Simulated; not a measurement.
**Run report: InH5O3, molecular dynamics (part 4 of 5)**

InH5O3; RKS r2SCAN/def2-SVP. It belongs to a series of runs on one base structure; here: dynamics from the highest image of the converged band.

Geometry of the input (Å):
```
In 0.0525  -0.8185  -1.6458
H  -0.4828  -0.7528  0.7526
O  0.1437  1.6278  -0.7597
O  -1.4354  -0.7692  0.3909
H  -0.0866  1.2003  0.0835
O  1.0329  -0.6286  0.3207
H  1.1116  1.6023  -0.6818
H  -1.9857  -0.1606  0.9000
H  1.6498  -1.3006  0.6397
```

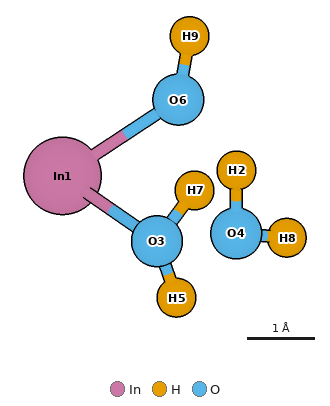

Figure 1. The geometry at step 117 of the log (ball-and-stick view, seen at a tilt; atoms are numbered from 1 in the order of the input).

Trajectory as extended XYZ, continued:
```
9
Properties=species:S:1:pos:R:3:forces:R:3 step=83 time_fs=41.5 energy=-11392.03769 temperature=399.9
In    0.0840   -0.8042   -1.6726    0.0852  -0.2980  -0.1674
H    -0.6085   -0.7003    0.9105    1.0824  -0.0423   0.3247
O     0.0815    1.4220   -0.7603    0.2092   0.0780   0.7490
O    -1.5160   -0.6015    0.5874   -0.6098   0.0919  -1.2000
H    -0.8114    1.2935   -0.3976   -0.1429   0.0963   0.1037
O     1.0420   -0.6529    0.2674   -0.0753  -0.0289   0.3370
H     0.6339    1.0508    0.0013   -0.2194  -0.0039  -0.8019
H    -2.1048   -0.3937    1.3019   -0.4168   0.1098   0.7007
H     1.6285   -1.3069    0.6670    0.0875  -0.0029  -0.0459
9
Properties=species:S:1:pos:R:3:forces:R:3 step=85 time_fs=42.5 energy=-11392.04414 temperature=406.6
In    0.0850   -0.8042   -1.6729    0.0366  -0.3113  -0.2648
H    -0.5981   -0.7005    0.9181    0.6417  -0.0101   0.1594
O     0.0798    1.4207   -0.7589    0.1238  -0.1309   0.9846
O    -1.5141   -0.5954    0.5913   -0.4281   0.1456  -0.7603
H    -0.8237    1.3003   -0.4162   -0.1328   0.1548   0.0181
O     1.0374   -0.6544    0.2628   -0.0647  -0.0409   0.4128
H     0.5936    1.0049    0.0149   -0.1042   0.1740  -0.9281
H    -2.1101   -0.4105    1.3153   -0.1745   0.0153   0.4105
H     1.6252   -1.3031    0.6684    0.1020   0.0035  -0.0320
9
Properties=species:S:1:pos:R:3:forces:R:3 step=88 time_fs=44.0 energy=-11392.03236 temperature=393.5
In    0.0866   -0.8042   -1.6733   -0.0445  -0.3482  -0.4217
H    -0.5731   -0.7008    0.9314   -0.2947   0.0802  -0.2125
O     0.0773    1.4187   -0.7557   -0.2708  -0.3291   1.0721
O    -1.5117   -0.5861    0.5965   -0.0591   0.1934   0.2541
H    -0.8442    1.3134   -0.4440    0.0270   0.2426  -0.1128
O     1.0304   -0.6568    0.2564   -0.0272  -0.1083   0.5496
H     0.5319    0.9395    0.0188    0.1880   0.3724  -0.8262
H    -2.1199   -0.4359    1.3413    0.3843  -0.1359  -0.2724
H     1.6221   -1.2972    0.6700    0.0971   0.0330  -0.0303
9
Properties=species:S:1:pos:R:3:forces:R:3 step=90 time_fs=45.0 energy=-11392.00546 temperature=364.2
In    0.0877   -0.8043   -1.6736   -0.0931  -0.3864  -0.5278
H    -0.5587   -0.7001    0.9383   -0.7381   0.1221  -0.3974
O     0.0755    1.4171   -0.7528   -0.5840  -0.3449   0.9378
O    -1.5102   -0.5798    0.6000    0.1485   0.1727   0.7152
H    -0.8578    1.3250   -0.4638    0.1530   0.2859  -0.1649
O     1.0258   -0.6584    0.2525    0.0116  -0.1695   0.6321
H     0.4926    0.9000    0.0114    0.4075   0.4323  -0.5866
H    -2.1226   -0.4542    1.3563    0.6116  -0.1687  -0.5697
H     1.6212   -1.2929    0.6706    0.0830   0.0565  -0.0387
9
Properties=species:S:1:pos:R:3:forces:R:3 step=93 time_fs=46.5 energy=-11391.97588 temperature=331.6
In    0.0893   -0.8044   -1.6742   -0.1452  -0.4582  -0.6789
H    -0.5505   -0.6969    0.9414   -0.9046   0.1204  -0.4661
O     0.0720    1.4143   -0.7474   -0.9090  -0.1980   0.5182
O    -1.5077   -0.5702    0.6062    0.3597   0.1025   0.7343
H    -0.8752    1.3475   -0.4964    0.2472   0.3077  -0.1523
O     1.0188   -0.6611    0.2474    0.0738  -0.2427   0.6995
H     0.4416    0.8486   -0.0092    0.6790   0.4150  -0.0874
H    -2.1160   -0.4845    1.3688    0.5304  -0.1222  -0.5181
H     1.6213   -1.2855    0.6709    0.0687   0.0754  -0.0491
9
Properties=species:S:1:pos:R:3:forces:R:3 step=95 time_fs=47.5 energy=-11391.96858 temperature=323.3
In    0.0903   -0.8046   -1.6746   -0.1656  -0.5072  -0.7699
H    -0.5557   -0.6934    0.9379   -0.6649   0.0704  -0.3623
O     0.0691    1.4123   -0.7433   -0.9442  -0.0458   0.1933
O    -1.5058   -0.5636    0.6108    0.3839   0.0794   0.3128
H    -0.8839    1.3662   -0.5199    0.2167   0.2874  -0.0837
O     1.0143   -0.6631    0.2446    0.1071  -0.2621   0.6975
H     0.4153    0.8193   -0.0246    0.7704   0.3788   0.2301
H    -2.1050   -0.5063    1.3708    0.2224  -0.0711  -0.1721
H     1.6223   -1.2796    0.6705    0.0742   0.0702  -0.0458
9
Properties=species:S:1:pos:R:3:forces:R:3 step=98 time_fs=49.0 energy=-11391.94699 temperature=299.3
In    0.0918   -0.8049   -1.6754   -0.1866  -0.5638  -0.8868
H    -0.5737   -0.6870    0.9270    0.1559  -0.0718  -0.0332
O     0.0636    1.4092   -0.7371   -0.7136   0.1068  -0.1739
O    -1.5026   -0.5537    0.6180    0.0222   0.1562  -0.5801
H    -0.8935    1.3992   -0.5564    0.0766   0.2081   0.0771
O     1.0075   -0.6663    0.2410    0.1384  -0.2486   0.6488
H     0.3896    0.7823   -0.0431    0.7240   0.4117   0.5135
H    -2.0859   -0.5402    1.3722   -0.3211  -0.0432   0.4592
H     1.6251   -1.2697    0.6691    0.1041   0.0445  -0.0245
9
Properties=species:S:1:pos:R:3:forces:R:3 step=100 time_fs=50.0 energy=-11391.92208 temperature=272.1
In    0.0928   -0.8052   -1.6761   -0.2040  -0.5814  -0.9500
H    -0.5850   -0.6835    0.9188    0.7873  -0.1801   0.2036
O     0.0594    1.4072   -0.7331   -0.4537   0.1089  -0.2925
O    -1.5004   -0.5470    0.6224   -0.5248   0.2604  -0.9221
H    -0.8988    1.4237   -0.5800   -0.0090   0.1294   0.1963
O     1.0031   -0.6686    0.2392    0.1542  -0.2271   0.6181
H     0.3812    0.7624   -0.0497    0.5825   0.5228   0.5468
H    -2.0762   -0.5634    1.3776   -0.4595  -0.0629   0.6078
H     1.6281   -1.2625    0.6679    0.1270   0.0299  -0.0079
9
Properties=species:S:1:pos:R:3:forces:R:3 step=102 time_fs=51.0 energy=-11391.90468 temperature=253.0
In    0.0938   -0.8055   -1.6768   -0.2300  -0.5799  -0.9992
H    -0.5890   -0.6816    0.9125    1.1239  -0.2445   0.3274
O     0.0549    1.4053   -0.7292   -0.2072   0.0566  -0.3367
O    -1.4985   -0.5402    0.6264   -1.0543   0.3177  -0.8014
H    -0.9041    1.4496   -0.6018   -0.0310   0.0361   0.3089
O     0.9988   -0.6711    0.2377    0.1774  -0.2105   0.6142
H     0.3783    0.7476   -0.0511    0.3896   0.6718   0.4939
H    -2.0706   -0.5871    1.3886   -0.3087  -0.0755   0.3917
H     1.6324   -1.2549    0.6666    0.1402   0.0281   0.0012
9
Properties=species:S:1:pos:R:3:forces:R:3 step=105 time_fs=52.5 energy=-11391.90199 temperature=249.7
In    0.0952   -0.8060   -1.6780   -0.2835  -0.5453  -1.0409
H    -0.5757   -0.6831    0.9086    0.6760  -0.1811   0.1819
O     0.0480    1.4025   -0.7238    0.0210  -0.0086  -0.3698
O    -1.4968   -0.5295    0.6314   -1.1251   0.1846   0.0231
H    -0.9124    1.4886   -0.6286    0.0777  -0.1151   0.4538
O     0.9925   -0.6750    0.2362    0.2403  -0.2066   0.6763
H     0.3804    0.7379   -0.0446    0.0867   0.8454   0.3645
H    -2.0668   -0.6240    1.4107    0.1777  -0.0261  -0.2803
H     1.6413   -1.2431    0.6646    0.1293   0.0529  -0.0087
9
Properties=species:S:1:pos:R:3:forces:R:3 step=107 time_fs=53.5 energy=-11391.90025 temperature=247.8
In    0.0962   -0.8065   -1.6789   -0.3200  -0.5070  -1.0417
H    -0.5580   -0.6864    0.9084    0.0120  -0.0620  -0.0437
O     0.0433    1.4006   -0.7204    0.0876   0.0107  -0.4235
O    -1.4966   -0.5223    0.6347   -0.6911   0.0013   0.5738
H    -0.9172    1.5135   -0.6412    0.1866  -0.2091   0.5352
O     0.9885   -0.6778    0.2357    0.2965  -0.2122   0.7501
H     0.3832    0.7412   -0.0357   -0.0820   0.8697   0.2982
H    -2.0628   -0.6489    1.4231    0.4063   0.0314  -0.6207
H     1.6488   -1.2346    0.6632    0.1041   0.0770  -0.0277
9
Properties=species:S:1:pos:R:3:forces:R:3 step=110 time_fs=55.0 energy=-11391.89874 temperature=246.4
In    0.0975   -0.8072   -1.6804   -0.3542  -0.4381  -0.9962
H    -0.5330   -0.6920    0.9067   -0.7738   0.1071  -0.3239
O     0.0365    1.3979   -0.7159    0.1615   0.1381  -0.5796
O    -1.4969   -0.5114    0.6404    0.1316  -0.2019   0.8629
H    -0.9208    1.5469   -0.6503    0.2553  -0.3030   0.6319
O     0.9829   -0.6823    0.2357    0.3757  -0.2084   0.8544
H     0.3857    0.7616   -0.0171   -0.2414   0.7458   0.2666
H    -2.0496   -0.6857    1.4303    0.3845   0.0644  -0.6590
H     1.6618   -1.2205    0.6605    0.0609   0.0958  -0.0571
9
Properties=species:S:1:pos:R:3:forces:R:3 step=112 time_fs=56.0 energy=-11391.91297 temperature=262.1
In    0.0984   -0.8077   -1.6816   -0.3541  -0.3893  -0.9354
H    -0.5245   -0.6947    0.9021   -0.9608   0.1675  -0.3987
O     0.0321    1.3961   -0.7133    0.2342   0.2523  -0.7151
O    -1.4971   -0.5044    0.6448    0.5654  -0.2045   0.6460
H    -0.9202    1.5656   -0.6490    0.1902  -0.3147   0.6713
O     0.9794   -0.6854    0.2364    0.4104  -0.1870   0.8871
H     0.3847    0.7843   -0.0014   -0.2744   0.5806   0.2864
H    -2.0361   -0.7095    1.4274    0.1468   0.0095  -0.3741
H     1.6712   -1.2100    0.6581    0.0422   0.0855  -0.0674
9
Properties=species:S:1:pos:R:3:forces:R:3 step=115 time_fs=57.5 energy=-11391.95570 temperature=309.2
In    0.0996   -0.8086   -1.6834   -0.3171  -0.3152  -0.8080
H    -0.5284   -0.6958    0.8882   -0.6988   0.1477  -0.3234
O     0.0257    1.3938   -0.7103    0.3533   0.3856  -0.8747
O    -1.4967   -0.4939    0.6521    0.7527  -0.0020   0.0115
H    -0.9165    1.5882   -0.6349   -0.0230  -0.2557   0.6754
O     0.9746   -0.6902    0.2385    0.4279  -0.1292   0.8589
H     0.3783    0.8282    0.0273   -0.2280   0.2975   0.3150
H    -2.0143   -0.7455    1.4175   -0.3048  -0.1668   0.2099
H     1.6862   -1.1927    0.6532    0.0377   0.0382  -0.0646
9
Properties=species:S:1:pos:R:3:forces:R:3 step=117 time_fs=58.5 energy=-11391.98737 temperature=344.0
In    0.1004   -0.8092   -1.6847   -0.2753  -0.2663  -0.7079
H    -0.5398   -0.6947    0.8750   -0.2019   0.0562  -0.1716
O     0.0217    1.3925   -0.7089    0.3753   0.4180  -0.8693
O    -1.4958   -0.4870    0.6570    0.3896   0.1778  -0.2861
H    -0.9140    1.6001   -0.6175   -0.1444  -0.1909   0.6294
O     0.9718   -0.6936    0.2405    0.4248  -0.0876   0.8017
H     0.3713    0.8614    0.0501   -0.1619   0.1458   0.2682
H    -2.0028   -0.7712    1.4125   -0.4494  -0.2502   0.3919
H     1.6966   -1.1807    0.6492    0.0433  -0.0027  -0.0564
9
Properties=species:S:1:pos:R:3:forces:R:3 step=120 time_fs=60.0 energy=-11392.01887 temperature=378.7
In    0.1015   -0.8102   -1.6868   -0.2086  -0.1961  -0.5524
H    -0.5584   -0.6925    0.8526    0.7234  -0.1463   0.0951
O     0.0161    1.3910   -0.7078    0.2117   0.4044  -0.5767
O    -1.4943   -0.4764    0.6640   -0.7467   0.2902  -0.1897
H    -0.9127    1.6147   -0.5803   -0.1346  -0.1200   0.4636
O     0.9680   -0.6987    0.2444    0.4219  -0.0486   0.7056
H     0.3580    0.9136    0.0886   -0.0569   0.0206   0.0158
H    -1.9930   -0.8140    1.4114   -0.2503  -0.1502   0.0878
H     1.7130   -1.1628    0.6423    0.0400  -0.0540  -0.0490
9
Properties=species:S:1:pos:R:3:forces:R:3 step=122 time_fs=61.0 energy=-11392.02373 temperature=384.2
In    0.1023   -0.8108   -1.6883   -0.1740  -0.1536  -0.4549
H    -0.5636   -0.6925    0.8385    1.0666  -0.2308   0.1996
O     0.0126    1.3904   -0.7075   -0.0268   0.4016  -0.2062
O    -1.4938   -0.4691    0.6685   -1.3553   0.1976   0.1249
H    -0.9135    1.6229   -0.5498    0.0010  -0.1098   0.2836
O     0.9658   -0.7021    0.2476    0.4323  -0.0490   0.6558
H     0.3483    0.9487    0.1149    0.0137  -0.0186  -0.2484
H    -1.9899   -0.8445    1.4123    0.0234   0.0366  -0.3030
H     1.7244   -1.1514    0.6370    0.0191  -0.0740  -0.0513
9
Properties=species:S:1:pos:R:3:forces:R:3 step=124 time_fs=62.0 energy=-11392.02261 temperature=383.0
In    0.1030   -0.8115   -1.6897   -0.1527  -0.1165  -0.3677
H    -0.5588   -0.6947    0.8261    0.9335  -0.1971   0.2036
O     0.0090    1.3900   -0.7073   -0.3063   0.4367   0.2159
O    -1.4940   -0.4617    0.6731   -1.4084  -0.0016   0.4332
H    -0.9143    1.6301   -0.5166    0.1615  -0.1200   0.0628
O     0.9638   -0.7056    0.2511    0.4509  -0.0674   0.6195
H     0.3388    0.9837    0.1388    0.1004  -0.0643  -0.5103
H    -1.9865   -0.8746    1.4103    0.2373   0.2146  -0.6008
H     1.7360   -1.1408    0.6312   -0.0163  -0.0843  -0.0561
9
Properties=species:S:1:pos:R:3:forces:R:3 step=127 time_fs=63.5 energy=-11392.01080 temperature=369.8
In    0.1040   -0.8125   -1.6920   -0.1428  -0.0725  -0.2565
H    -0.5367   -0.7009    0.8111    0.1124   0.0423   0.1070
O     0.0033    1.3899   -0.7067   -0.6463   0.5646   0.7088
O    -1.4958   -0.4506    0.6806   -0.5466  -0.2960   0.5738
H    -0.9124    1.6386   -0.4663    0.2653  -0.1289  -0.2758
O     0.9614   -0.7109    0.2571    0.4703  -0.1086   0.5675
H     0.3267    1.0348    0.1649    0.2896  -0.1975  -0.7263
H    -1.9772   -0.9158    1.3964    0.2735   0.2916  -0.6440
H     1.7530   -1.1264    0.6216   -0.0754  -0.0951  -0.0546
9
Properties=species:S:1:pos:R:3:forces:R:3 step=129 time_fs=64.5 energy=-11391.98990 temperature=346.8
In    0.1047   -0.8132   -1.6936   -0.1429  -0.0500  -0.1904
H    -0.5195   -0.7049    0.8025   -0.4392   0.2262   0.0547
O    -0.0010    1.3902   -0.7058   -0.7548   0.6754   0.8224
O    -1.4976   -0.4434    0.6859    0.2320  -0.3453   0.3918
H    -0.9080    1.6427   -0.4356    0.1785  -0.1084  -0.4531
O     0.9601   -0.7145    0.2616    0.4588  -0.1267   0.5150
H     0.3218    1.0667    0.1740    0.4588  -0.3341  -0.6853
H    -1.9677   -0.9399    1.3794    0.1097   0.1704  -0.4144
H     1.7635   -1.1179    0.6145   -0.1010  -0.1075  -0.0408
9
Properties=species:S:1:pos:R:3:forces:R:3 step=132 time_fs=66.0 energy=-11391.94949 temperature=302.5
In    0.1057   -0.8142   -1.6959   -0.1369  -0.0225  -0.0925
H    -0.5024   -0.7064    0.7906   -0.8917   0.4095   0.0517
O    -0.0083    1.3915   -0.7036   -0.7313   0.8160   0.6493
O    -1.4997   -0.4330    0.6944    1.1021  -0.1883  -0.0649
H    -0.8990    1.6472   -0.3980   -0.1350  -0.0413  -0.5809
O     0.9588   -0.7201    0.2688    0.4031  -0.1223   0.3911
H     0.3234    1.1081    0.1759    0.7246  -0.5550  -0.3992
H    -1.9523   -0.9737    1.3477   -0.2336  -0.1594   0.0495
H     1.7774   -1.1071    0.6033   -0.1013  -0.1366  -0.0040
9
Properties=species:S:1:pos:R:3:forces:R:3 step=134 time_fs=67.0 energy=-11391.93695 temperature=288.9
In    0.1064   -0.8149   -1.6975   -0.1227  -0.0054  -0.0233
H    -0.5010   -0.7028    0.7832   -0.9148   0.4442   0.0956
O    -0.0137    1.3930   -0.7016   -0.6275   0.8599   0.4280
O    -1.5004   -0.4263    0.7000    1.2640  -0.0924  -0.2433
H    -0.8942    1.6495   -0.3797   -0.3552   0.0009  -0.5674
O     0.9582   -0.7239    0.2739    0.3572  -0.0985   0.2826
H     0.3327    1.1293    0.1720    0.8375  -0.6590  -0.1949
H    -1.9443   -0.9977    1.3264   -0.3572  -0.2925   0.2005
H     1.7855   -1.1015    0.5956   -0.0813  -0.1573   0.0220
9
Properties=species:S:1:pos:R:3:forces:R:3 step=137 time_fs=68.5 energy=-11391.96189 temperature=316.1
In    0.1074   -0.8160   -1.6999   -0.0873   0.0231   0.0881
H    -0.5147   -0.6896    0.7742   -0.5350   0.3535   0.2012
O    -0.0225    1.3961   -0.6982   -0.4119   0.8294   0.2432
O    -1.5002   -0.4162    0.7082    0.7219  -0.2088  -0.1170
H    -0.8935    1.6531   -0.3622   -0.4806   0.0017  -0.4427
O     0.9576   -0.7297    0.2819    0.3123  -0.0462   0.1098
H     0.3615    1.1493    0.1627    0.7599  -0.6753  -0.1371
H    -1.9384   -1.0384    1.2976   -0.2297  -0.1022   0.0089
H     1.7962   -1.0960    0.5847   -0.0497  -0.1752   0.0456
9
Properties=species:S:1:pos:R:3:forces:R:3 step=139 time_fs=69.5 energy=-11391.98854 temperature=345.1
In    0.1080   -0.8167   -1.7015   -0.0611   0.0452   0.1639
H    -0.5307   -0.6764    0.7704   -0.0147   0.2064   0.2767
O    -0.0287    1.3989   -0.6957   -0.2534   0.7585   0.2800
O    -1.4994   -0.4097    0.7135   -0.0496  -0.3911   0.0932
H    -0.8987    1.6555   -0.3560   -0.3725  -0.0524  -0.3252
O     0.9575   -0.7336    0.2873    0.3096  -0.0086   0.0055
H     0.3899    1.1545    0.1548    0.5108  -0.5953  -0.2914
H    -1.9375   -1.0671    1.2788   -0.0250   0.2105  -0.2499
H     1.8027   -1.0944    0.5779   -0.0441  -0.1732   0.0474
9
Properties=species:S:1:pos:R:3:forces:R:3 step=141 time_fs=70.5 energy=-11392.00093 temperature=358.8
In    0.1086   -0.8174   -1.7030   -0.0407   0.0693   0.2356
H    -0.5468   -0.6613    0.7693    0.6130   0.0297   0.3391
O    -0.0350    1.4021   -0.6931   -0.0894   0.6676   0.3557
O    -1.4986   -0.4034    0.7189   -0.8940  -0.5180   0.2376
H    -0.9074    1.6574   -0.3529   -0.1585  -0.1341  -0.1949
O     0.9576   -0.7375    0.2928    0.3245   0.0285  -0.0829
H     0.4232    1.1541    0.1441    0.1541  -0.4777  -0.4938
H    -1.9368   -1.0938    1.2577    0.1461   0.4957  -0.4385
H     1.8088   -1.0944    0.5715   -0.0552  -0.1610   0.0421
9
Properties=species:S:1:pos:R:3:forces:R:3 step=144 time_fs=72.0 energy=-11392.00264 temperature=361.1
In    0.1096   -0.8184   -1.7053   -0.0336   0.1044   0.3241
H    -0.5586   -0.6384    0.7737    1.1822  -0.1261   0.3830
O    -0.0446    1.4076   -0.6887    0.1691   0.5256   0.2917
O    -1.4986   -0.3945    0.7273   -1.5444  -0.5002   0.1930
H    -0.9225    1.6575   -0.3513    0.1625  -0.2511   0.0288
O     0.9581   -0.7434    0.3008    0.3541   0.0855  -0.1912
H     0.4747    1.1453    0.1189   -0.3901  -0.3066  -0.6336
H    -1.9331   -1.1247    1.2182    0.1887   0.6035  -0.4335
H     1.8169   -1.0974    0.5627   -0.0885  -0.1350   0.0377
9
Properties=species:S:1:pos:R:3:forces:R:3 step=146 time_fs=73.0 energy=-11392.01289 temperature=372.3
In    0.1102   -0.8191   -1.7068   -0.0472   0.1227   0.3668
H    -0.5532   -0.6245    0.7812    0.9752  -0.0827   0.3718
O    -0.0509    1.4117   -0.6855    0.3430   0.4456   0.0446
O    -1.4997   -0.3889    0.7330   -1.2099  -0.3661   0.0141
H    -0.9311    1.6548   -0.3502    0.2675  -0.2984   0.1998
O     0.9587   -0.7472    0.3060    0.3585   0.1262  -0.2562
H     0.5051    1.1355    0.0947   -0.6441  -0.2291  -0.5314
H    -1.9283   -1.1383    1.1866    0.0625   0.4024  -0.2563
H     1.8212   -1.1010    0.5573   -0.1055  -0.1207   0.0467
9
Properties=species:S:1:pos:R:3:forces:R:3 step=149 time_fs=74.5 energy=-11392.02217 temperature=382.3
In    0.1111   -0.8200   -1.7090   -0.0862   0.1360   0.4125
H    -0.5296   -0.6046    0.7990    0.0533   0.0862   0.3033
O    -0.0599    1.4183   -0.6809    0.5515   0.3888  -0.5799
O    -1.5025   -0.3810    0.7416    0.0272  -0.0521  -0.2873
H    -0.9393    1.6453   -0.3444    0.2161  -0.3221   0.4652
O     0.9600   -0.7528    0.3135    0.3154   0.1911  -0.3528
H     0.5389    1.1168    0.0497   -0.7597  -0.1947  -0.1150
H    -1.9208   -1.1525    1.1354   -0.2148  -0.1232   0.0732
H     1.8259   -1.1085    0.5501   -0.1028  -0.1100   0.0808
```

Time and hardware: the r2SCAN/def2-SVP dynamics run behind this (9 atoms in its input) took 11 min of wall time on 2 threads of Arm Neoverse V1, with a peak memory of 0.16 GiB. Command: `dft run input.yaml --threads 2 --pin off --max-ram 3072MiB --backend cpu --events-out ev --progress --plain --runs-dir out`. The host was shared, and the program was a development build.
